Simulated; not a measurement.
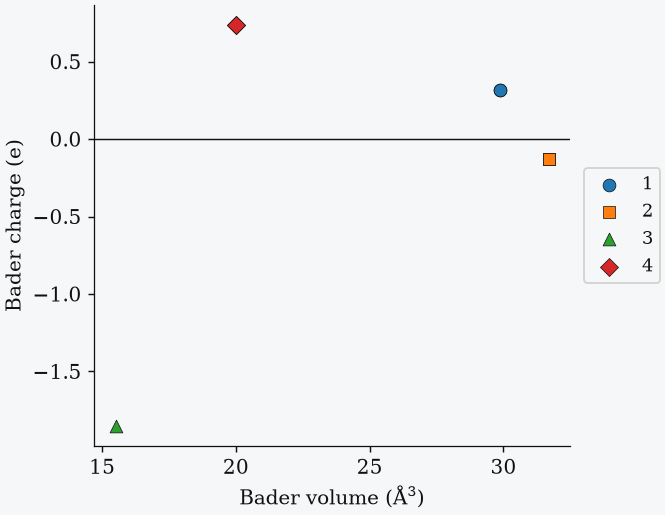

Bader charges of the atoms (positive: electrons lost), against the volumes of their basins.

Structure: K₂Si₂Ge₂O, space group P6/mmm (No. 191), 7 atoms in the cell, a structure borrowed from another compound; a = 5.35 Å, b = 5.35 Å, c = 7.21 Å, α = 90.00°, β = 90.00°, γ = 60.00°.

Level of theory: DFT with r2SCAN, PAW plane waves, no spin polarisation, 7×7×5 k mesh, Fermi-Dirac smearing of 0.1 eV.

> Which number is which element?

1 is Si; 2 is Ge; 3 is O; 4 is K. The Bader charges are K +0.74 e, Si +0.32 e, Ge −0.13 e and O −1.85 e.

The structure was built from a prototype or by substitution, so it need not be a known phase. The atoms aren't at rest in this cell (largest force 5.0 eV/Å), so the relaxed material can differ.

The run behind this (7 atoms in its input) took 90 s of wall time on one thread (processor not recorded). The program was a development build.
